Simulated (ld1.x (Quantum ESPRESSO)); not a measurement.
# O: generating and testing a TM potential

Task: generate the file, and judge it by its errors in other configurations, its logarithmic derivatives, its ghosts and its cutoff.

Program: ld1.x (Quantum ESPRESSO) 7.5. Reference atom: PBEsol, scalar-relativistic, spherical and spin-unpolarised. All values are calculated.

### Step 1. The atom and the settings

The settings as typed:

```json
{
  "element": "oxygen (O, Z = 8)",
  "type": "norm-conserving Troullier–Martins (Kleinman–Bylander form)",
  "frozen core": "[He]",
  "valence charge": "6",
  "reference configuration": "2s2 2p4",
  "partial waves": "2p (bound): rc 1.30 bohr; 2s (bound): rc 0.65 bohr",
  "local potential": "the s channel",
  "core correction": "Bessel-smoothed model core inside 0.40 bohr"
}
```

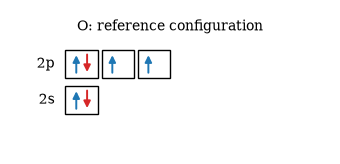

The outer shells as boxes. The arrows follow Hund's rule for the drawing; the calculation itself is spin-unpolarised.

An earlier all-electron run gives the scale for the radii.

All-electron outer shells of the reference configuration (PBEsol, scalar-relativistic, ld1.x):

| shell | level (eV) | outermost node (bohr) | outermost maximum (bohr) |
| --- | --- | --- | --- |
| 1s | -512.77 | – | 0.13 |
| 2s | -23.81 | 0.28 | 0.87 |
| 2p | -8.97 | – | 0.82 |

### Step 2. The generation run

O.in reads:

```
 &input
   title='O', zed=8., rel=1, dft='PBESOL', iswitch=3,
   config='[He] 2s2 2p4',
   nld=2, rlderiv=1.40, eminld=-4.0, emaxld=5.0, deld=0.02
 /
 &inputp
   pseudotype=2, tm=.true., lloc=0,
   nlcc=.true., new_core_ps=.true., rcore=0.40,
   file_pseudopw='O.UPF', file_wfcaegen='ae.wfc', file_wfcncgen='nc.wfc', file_beta='beta', file_chi='chi'
 /
2
2P  2  1   4.00   0.00  1.30  1.30  0.0
2S  1  0   2.00   0.00  0.65  0.65  0.0
 &test
   configts(1)='2s2 2p4'
 /
```

Started as:

```sh
$ ld1.x < O.in > O.out
```

What the program wrote to O.out (without the banner and most projector matrices):

```text
     Program LD1 v.7.5
     --------------------------- All-electron run ----------------------------

     O
     scalar relativistic calculation

     atomic number is  8.00
     dft =PBESOL   lsd =0 sic =0 latt =0  beta=0.20 tr2=1.0E-14
     Exchange-correlation= PBESOL
                           (   1   4  10   8   0   0   0)
     mesh =1095 r(mesh) =  99.04343 a.u. xmin = -7.00 dx = 0.01250
     1 Ry =  13.60569312 eV, c = 137.03599908

     n l     nl                  e(Ry)          e(Ha)          e(eV)
     1 0     1S 1( 2.00)       -37.6881       -18.8440      -512.7722
     2 0     2S 1( 2.00)        -1.7499        -0.8749       -23.8085
     2 1     2P 1( 4.00)        -0.6596        -0.3298        -8.9741

     final scf error:  7.2E-15 reached in  21 iterations

     Etot =    -149.497955 Ry,     -74.748978 Ha,   -2034.023303 eV

     Ekin =     149.220136 Ry,      74.610068 Ha,    2030.243383 eV
     Encl =    -355.466522 Ry,    -177.733261 Ha,   -4836.368412 eV
     Eh   =      72.766102 Ry,      36.383051 Ha,     990.033250 eV
     Exc  =     -16.017671 Ry,      -8.008836 Ha,    -217.931523 eV

     normalization and overlap integrals

     s(1S/1S) =  1.000000  <r> =   0.1999  <r2> =    0.0540  r(max) =   0.1298
     s(2S/2S) =  1.000000  <r> =   1.1424  <r2> =    1.5888  r(max) =   0.8677
     s(2P/2P) =  1.000000  <r> =   1.2653  <r2> =    2.1329  r(max) =   0.8151

     ------------------------ End of All-electron run ------------------------

     --------------------- Generating NC pseudopotential ---------------------

      Generating local pot.: lloc=0, matching radius rcloc =   0.6500

      Computing core charge for nlcc:

       r > 0.40 : true rho core
      Core charge pseudized with two Bessel functions
      Integrated core pseudo-charge :   1.07

      Wfc   2P  rcut= 1.311  Using Troullier-Martins method

     ------------------- End of pseudopotential generation -------------------

     [... the all-electron block is printed once more ...]


     Computing logarithmic derivative in   1.40400
     Computing logarithmic derivative in   1.40400
     Computing the partial wave expansion
       no projector for channel:   0
     R is outside the sphere for l=    1 j= 0.00

     ---------------------- Testing the pseudopotential ----------------------

     O
     scalar relativistic calculation

     atomic number is  8.00   valence charge is  6.00
     dft =PBESOL   lsd =0 sic =0 latt =0  beta=0.20 tr2=1.0E-14
     mesh =1095 r(mesh) =  99.04343 xmin = -7.00 dx = 0.01250

     n l     nl             e AE (Ry)        e PS (Ry)    De AE-PS (Ry)
     1 0     2S   1( 2.00)       -1.74989       -1.74990        0.00001
     2 1     2P   1( 4.00)       -0.65958       -0.65959        0.00001

     eps = 2.8E-15  iter = 22

     Etot =    -149.497955 Ry,     -74.748978 Ha,   -2034.023303 eV
     Etotps =   -34.364339 Ry,     -17.182169 Ha,    -467.550646 eV

     Ekin =      21.553343 Ry,      10.776671 Ha,     293.248168 eV
     Encl =     -64.816238 Ry,     -32.408119 Ha,    -881.869843 eV
     Ehrt =      27.148379 Ry,      13.574189 Ha,     369.372507 eV
     Ecxc =      -9.577571 Ry,      -4.788786 Ha,    -130.309495 eV
     (Ecc =      -2.927701 Ry,      -1.463850 Ha,     -39.833399 eV)
     Epseu=      -8.672251 Ry,      -4.336125 Ha,    -117.991984 eV

     ---------------------- End of pseudopotential test ----------------------
```

It took 0.59 s on 1 thread of Neoverse-V2, shared host. This counts the later configuration tests of the new file too.

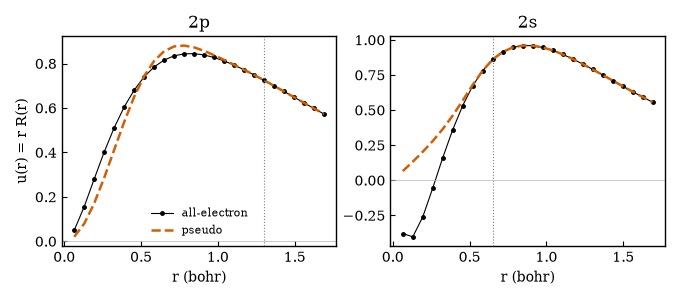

All-electron and pseudo partial waves (2p, 2s), with the matching radii dotted. The curves join 26 sampled radii.

### Step 3. Transferability test

O.test.in reads:

```
 &input
   title='O', zed=8., rel=1, dft='PBESOL', iswitch=2,
   config='[He] 2s2 2p4'
 /
 &test
   file_pseudo='O.UPF', nconf=8,
   configts(1)='2s2 2p4',
   configts(2)='2s2 2p3',
   configts(3)='2s2 2p2',
   configts(4)='2s2 2p1',
   configts(5)='2s1 2p5',
   configts(6)='2s2 2p4.3',
   configts(7)='2s2 2p0',
   configts(8)='2s2 2p3.5'
 /
```

Started as:

```sh
$ ld1.x < O.test.in > O.test.out
```

O.test.out, the pseudopotential blocks:

```text
     ---------------------- Testing the pseudopotential ----------------------

     O
     scalar relativistic calculation

     atomic number is  8.00   valence charge is  6.00
     dft =PBESOL   lsd =0 sic =0 latt =0  beta=0.20 tr2=1.0E-14
     mesh =1095 r(mesh) =  99.04343 xmin = -7.00 dx = 0.01250

     n l     nl             e AE (Ry)        e PS (Ry)    De AE-PS (Ry)
     1 0     2S   1( 2.00)       -1.74989       -1.74990        0.00001
     2 1     2P   1( 4.00)       -0.65958       -0.65959        0.00001

     eps = 8.4E-15  iter = 21

     Etot =    -149.497955 Ry,     -74.748978 Ha,   -2034.023303 eV
     Etotps =   -34.364339 Ry,     -17.182170 Ha,    -467.550654 eV

     Ekin =      21.553342 Ry,      10.776671 Ha,     293.248163 eV
     Encl =     -64.816238 Ry,     -32.408119 Ha,    -881.869847 eV
     Ehrt =      27.148379 Ry,      13.574189 Ha,     369.372510 eV
     Ecxc =      -9.577571 Ry,      -4.788786 Ha,    -130.309495 eV
     (Ecc =      -2.927701 Ry,      -1.463850 Ha,     -39.833399 eV)
     Epseu=      -8.672251 Ry,      -4.336125 Ha,    -117.991985 eV

     ---------------------- End of pseudopotential test ----------------------

     ---------------------- Testing the pseudopotential ----------------------

     O
     scalar relativistic calculation

     atomic number is  8.00   valence charge is  6.00
     dft =PBESOL   lsd =0 sic =0 latt =0  beta=0.20 tr2=1.0E-14
     mesh =1095 r(mesh) =  99.04343 xmin = -7.00 dx = 0.01250

     n l     nl             e AE (Ry)        e PS (Ry)    De AE-PS (Ry)
     1 0     2S   1( 2.00)       -2.90197       -2.90284        0.00086
     2 1     2P   1( 3.00)       -1.79058       -1.78872       -0.00186

     eps = 6.2E-15  iter = 13

     Etot =    -148.295550 Ry,     -74.147775 Ha,   -2017.663744 eV
     Etotps =   -33.162435 Ry,     -16.581218 Ha,    -451.197920 eV
     dEtot_ae =       1.202405 Ry
     dEtot_ps =       1.201904 Ry,   Delta E=       0.000502 Ry

     Ekin =      19.607889 Ry,       9.803944 Ha,     266.778919 eV
     Encl =     -56.961796 Ry,     -28.480898 Ha,    -775.004722 eV
     Ehrt =      20.636259 Ry,      10.318130 Ha,     280.770608 eV
     Ecxc =      -8.680356 Ry,      -4.340178 Ha,    -118.102263 eV
     (Ecc =      -2.927701 Ry,      -1.463850 Ha,     -39.833399 eV)
     Epseu=      -7.764431 Ry,      -3.882215 Ha,    -105.640463 eV

     ---------------------- End of pseudopotential test ----------------------

     ---------------------- Testing the pseudopotential ----------------------

     O
     scalar relativistic calculation

     atomic number is  8.00   valence charge is  6.00
     dft =PBESOL   lsd =0 sic =0 latt =0  beta=0.20 tr2=1.0E-14
     mesh =1095 r(mesh) =  99.04343 xmin = -7.00 dx = 0.01250

     n l     nl             e AE (Ry)        e PS (Ry)    De AE-PS (Ry)
     1 0     2S   1( 2.00)       -4.27257       -4.27103       -0.00154
     2 1     2P   1( 2.00)       -3.16857       -3.15675       -0.01182  !

     eps = 3.3E-15  iter =  7

     Etot =    -145.834981 Ry,     -72.917491 Ha,   -1984.186004 eV
     Etotps =   -30.707583 Ry,     -15.353791 Ha,    -417.797945 eV
     dEtot_ae =       3.662974 Ry
     dEtot_ps =       3.656757 Ry,   Delta E=       0.006217 Ry

     Ekin =      16.212324 Ry,       8.106162 Ha,     220.579910 eV
     Encl =     -47.429458 Ry,     -23.714729 Ha,    -645.310645 eV
     Ehrt =      14.164560 Ry,       7.082280 Ha,     192.718657 eV
     Ecxc =      -7.577287 Ry,      -3.788644 Ha,    -103.094243 eV
     (Ecc =      -2.927701 Ry,      -1.463850 Ha,     -39.833399 eV)
     Epseu=      -6.077722 Ry,      -3.038861 Ha,     -82.691624 eV

     ---------------------- End of pseudopotential test ----------------------

     ---------------------- Testing the pseudopotential ----------------------

     O
     scalar relativistic calculation

     atomic number is  8.00   valence charge is  6.00
     dft =PBESOL   lsd =0 sic =0 latt =0  beta=0.20 tr2=1.0E-14
     mesh =1095 r(mesh) =  99.04343 xmin = -7.00 dx = 0.01250

     n l     nl             e AE (Ry)        e PS (Ry)    De AE-PS (Ry)
     1 0     2S   1( 2.00)       -5.82339       -5.81014       -0.01325  !
     2 1     2P   1( 1.00)       -4.75965       -4.71980       -0.03985  !

     eps = 2.1E-16  iter =  7

     Etot =    -141.887600 Ry,     -70.943800 Ha,   -1930.479141 eV
     Etotps =   -26.783894 Ry,     -13.391947 Ha,    -364.413440 eV
     dEtot_ae =       7.610356 Ry
     dEtot_ps =       7.580445 Ry,   Delta E=       0.029910 Ry

     Ekin =      11.300671 Ry,       5.650335 Ha,     153.753459 eV
     Encl =     -36.625889 Ry,     -18.312944 Ha,    -498.320600 eV
     Ehrt =       8.393449 Ry,       4.196725 Ha,     114.198694 eV
     Ecxc =      -6.344218 Ry,      -3.172109 Ha,     -86.317479 eV
     (Ecc =      -2.927701 Ry,      -1.463850 Ha,     -39.833399 eV)
     Epseu=      -3.507908 Ry,      -1.753954 Ha,     -47.727515 eV

     ---------------------- End of pseudopotential test ----------------------

     ---------------------- Testing the pseudopotential ----------------------

     O
     scalar relativistic calculation

     atomic number is  8.00   valence charge is  6.00
     dft =PBESOL   lsd =0 sic =0 latt =0  beta=0.20 tr2=1.0E-14
     mesh =1095 r(mesh) =  99.04343 xmin = -7.00 dx = 0.01250

     n l     nl             e AE (Ry)        e PS (Ry)    De AE-PS (Ry)
     1 0     2S   1( 1.00)       -1.78405       -1.78348       -0.00056
     2 1     2P   1( 5.00)       -0.69081       -0.69185        0.00104

     eps = 2.9E-15  iter = 14

     Etot =    -148.406165 Ry,     -74.203082 Ha,   -2019.168736 eV
     Etotps =   -33.273341 Ry,     -16.636670 Ha,    -452.706861 eV
     dEtot_ae =       1.091791 Ry
     dEtot_ps =       1.090999 Ry,   Delta E=       0.000792 Ry

     Ekin =      24.670852 Ry,      12.335426 Ha,     335.664038 eV
     Encl =     -64.416810 Ry,     -32.208405 Ha,    -876.435348 eV
     Ehrt =      26.938268 Ry,      13.469134 Ha,     366.513814 eV
     Ecxc =      -9.530781 Ry,      -4.765391 Ha,    -129.672887 eV
     (Ecc =      -2.927701 Ry,      -1.463850 Ha,     -39.833399 eV)
     Epseu=     -10.934869 Ry,      -5.467435 Ha,    -148.776477 eV

     ---------------------- End of pseudopotential test ----------------------

     ---------------------- Testing the pseudopotential ----------------------

     O
     scalar relativistic calculation

     atomic number is  8.00   valence charge is  6.00
     dft =PBESOL   lsd =0 sic =0 latt =0  beta=0.20 tr2=1.0E-14
     mesh =1095 r(mesh) =  99.04343 xmin = -7.00 dx = 0.01250

     n l     nl             e AE (Ry)        e PS (Ry)    De AE-PS (Ry)
     1 0     2S   1( 2.00)       -1.45769       -1.45739       -0.00029
     2 1     2P   1( 4.30)       -0.37777       -0.37777        0.00000

     eps = 4.1E-15  iter = 26

     Etot =    -149.652787 Ry,     -74.826394 Ha,   -2036.129901 eV
     Etotps =   -34.519185 Ry,     -17.259592 Ha,    -469.657433 eV
     dEtot_ae =      -0.154832 Ry
     dEtot_ps =      -0.154845 Ry,   Delta E=       0.000013 Ry

     Ekin =      21.868713 Ry,      10.934357 Ha,     297.539002 eV
     Encl =     -66.753634 Ry,     -33.376817 Ha,    -908.229461 eV
     Ehrt =      28.969064 Ry,      14.484532 Ha,     394.144200 eV
     Ecxc =      -9.791867 Ry,      -4.895934 Ha,    -133.225144 eV
     (Ecc =      -2.927701 Ry,      -1.463850 Ha,     -39.833399 eV)
     Epseu=      -8.811461 Ry,      -4.405730 Ha,    -119.886030 eV

     ---------------------- End of pseudopotential test ----------------------

     ---------------------- Testing the pseudopotential ----------------------

     O
     scalar relativistic calculation

     atomic number is  8.00   valence charge is  6.00
     dft =PBESOL   lsd =0 sic =0 latt =0  beta=0.20 tr2=1.0E-14
     mesh =1095 r(mesh) =  99.04343 xmin = -7.00 dx = 0.01250

     n l     nl             e AE (Ry)        e PS (Ry)    De AE-PS (Ry)
     1 0     2S   1( 2.00)       -7.52500       -7.48161       -0.04339  !
     2 1     2P   1( 0.00)       -6.53515       -6.43516       -0.09999  !

     eps = 5.6E-16  iter =  8

     Etot =    -136.254310 Ry,     -68.127155 Ha,   -1853.834330 eV
     Etotps =   -21.216976 Ry,     -10.608488 Ha,    -288.671663 eV
     dEtot_ae =      13.243645 Ry
     dEtot_ps =      13.147363 Ry,   Delta E=       0.096282 Ry

     Ekin =       4.869371 Ry,       2.434686 Ha,      66.251172 eV
     Encl =     -24.867194 Ry,     -12.433597 Ha,    -338.335413 eV
     Ehrt =       3.840610 Ry,       1.920305 Ha,      52.254165 eV
     Ecxc =      -5.059763 Ry,      -2.529882 Ha,     -68.841588 eV
     (Ecc =      -2.927701 Ry,      -1.463850 Ha,     -39.833399 eV)

     ---------------------- End of pseudopotential test ----------------------

     ---------------------- Testing the pseudopotential ----------------------

     O
     scalar relativistic calculation

     atomic number is  8.00   valence charge is  6.00
     dft =PBESOL   lsd =0 sic =0 latt =0  beta=0.20 tr2=1.0E-14
     mesh =1095 r(mesh) =  99.04343 xmin = -7.00 dx = 0.01250

     n l     nl             e AE (Ry)        e PS (Ry)    De AE-PS (Ry)
     1 0     2S   1( 2.00)       -2.29511       -2.29568        0.00057
     2 1     2P   1( 3.50)       -1.19118       -1.19080       -0.00039

     eps = 4.1E-15  iter = 15

     Etot =    -149.038299 Ry,     -74.519149 Ha,   -2027.769359 eV
     Etotps =   -33.904720 Ry,     -16.952360 Ha,    -461.297218 eV
     dEtot_ae =       0.459656 Ry
     dEtot_ps =       0.459619 Ry,   Delta E=       0.000037 Ry

     Ekin =      20.756027 Ry,      10.378014 Ha,     282.400137 eV
     Encl =     -61.131115 Ry,     -30.565558 Ha,    -831.731195 eV
     Ehrt =      23.938423 Ry,      11.969212 Ha,     325.698840 eV
     Ecxc =      -9.160070 Ry,      -4.580035 Ha,    -124.629105 eV
     (Ecc =      -2.927701 Ry,      -1.463850 Ha,     -39.833399 eV)
     Epseu=      -8.307985 Ry,      -4.153993 Ha,    -113.035895 eV

     ---------------------- End of pseudopotential test ----------------------
```

The tests as a table, with energies relative to 2s2 2p4.

| valence configuration | charge | ΔE all-electron (eV) | error AE − PS (meV) |
| --- | --- | --- | --- |
| 2s2 2p3 | +1 | 16.360 | +6.8 |
| 2s2 2p2 | +2 | 49.837 | +85 |
| 2s2 2p1 | +3 | 103.544 | +407 |
| 2s1 2p5 | 0 | 14.855 | +11 |
| 2s2 2p4.3 | -0.3 | -2.107 | +0.2 |
| 2s2 2p0 | +4 | 180.189 | +1310 |
| 2s2 2p3.5 | +0.5 | 6.254 | +0.5 |

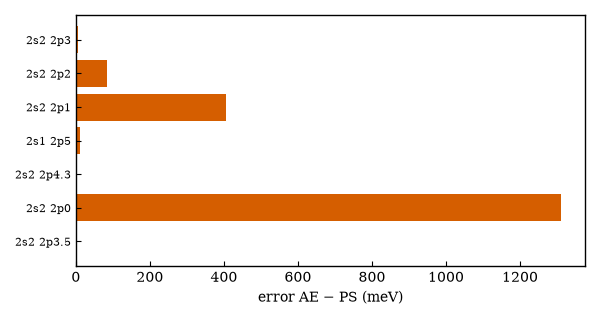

Error of the potential in each test configuration.

### Step 4. Logarithmic derivatives

Taken from the files of the generation run. The phase is arctan(r·u′/u) with u = r·R, unwrapped, with energies in Ry. A pole is an energy at which the radial function vanishes at the test radius. The pseudo phase is shifted by a multiple of π to meet the all-electron one at the reference energy. Levels narrower than the energy grid can be missing from the poles. The last column is the largest difference on the grid between −1 and +1 Ry.

| channel | radius (bohr) | reference (Ry) | poles AE | poles PS | window around the reference with phases within 0.05 rad (Ry) | largest difference near zero (rad) |
| --- | --- | --- | --- | --- | --- | --- |
| s | 1.40 | -1.75 | 0.74 | 0.73 | the whole range | 0.001 |
| p | 1.40 | -0.66 | 1.42 | 1.45 | the whole range | 0.003 |

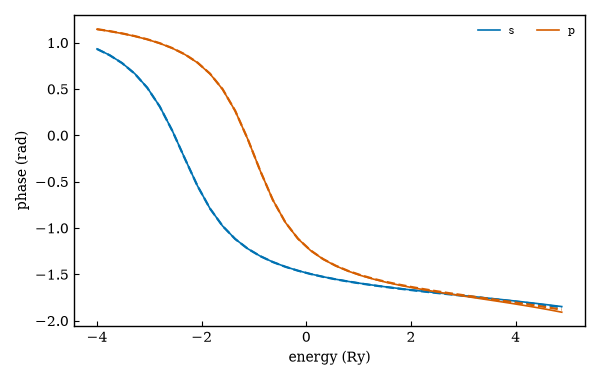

Phases by channel: all-electron solid, pseudo dashed.

### Step 5. Cutoff and ghost test in a Bessel basis

A separate test, outside the generator: the pseudo-atom's Hamiltonian at the reference potential is diagonalised in spherical Bessel functions j_l(qr) that vanish at 20 bohr, with q² up to the cutoff.

All-electron valence levels (Ry): 2p -0.6596, 2s -1.7499. The lowest levels of each channel (Ry) by cutoff; the last column sums, over occupied levels, occupation times the distance from the level at 400 Ry. A positive value at high cutoff is not a bound level.

```tsv
cutoff (Ry)	p #1	s #1	d #1	f #1	Σ f·Δε (mRy)
8	-0.0550	-1.5569	0.0794	0.1207	2804.3
15	-0.2018	-1.5688	0.0794	0.1207	2193.1
25	-0.3899	-1.6123	0.0794	0.1207	1353.6
40	-0.5703	-1.6967	0.0794	0.1207	463.4
55	-0.6422	-1.7311	0.0794	0.1207	106.8
90	-0.6592	-1.7407	0.0794	0.1207	19.7
120	-0.6594	-1.7425	0.0794	0.1207	15.3
140	-0.6595	-1.7451	0.0794	0.1207	9.6
180	-0.6596	-1.7484	0.0794	0.1207	2.7
260	-0.6596	-1.7492	0.0794	0.1207	1.2
300	-0.6596	-1.7494	0.0794	0.1207	0.9
400	-0.6596	-1.7498	0.0794	0.1207	0.0
```

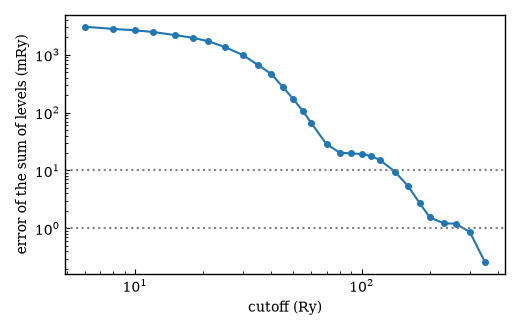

Occupation-weighted error of the valence levels against the cutoff; the dotted lines mark 10 and 1 mRy.

The sum stays within 10 mRy from 140 Ry and within 1 mRy from 300 Ry. The sum leaves out empty levels, which can need more. Ghost test: no level below the all-electron spectrum of its channel (p, s, d, f tested).

### Step 6. Results

| quantity | value |
| --- | --- |
| cutoffs for 10 and 1 mRy, occupied levels | 140 Ry and 300 Ry |
| bound ghosts | none found |
| largest test error (AE − PS) | +1310 meV, for 2s2 2p0 |
| largest phase difference near zero energy, channels read | 0.003 rad |

What this shows: By total energies transferability is poor: the largest error is 1310 meV on 180.2 eV, for 2s2 2p0. That test lies far up in energy; among those under 40 eV, nearer to bonding, the largest error is 11 meV. By its cutoff, 140 Ry for the looser tolerance, it is very hard. The slowest occupied level is 2s: taken alone it needs 200 Ry to come within 1 mRy, against 80 Ry for 2p. It is free of bound ghosts as far as tested. Near zero energy the phases of the channels with partial waves agree within 0.003 rad. All of this concerns the isolated atom, not yet a solid.
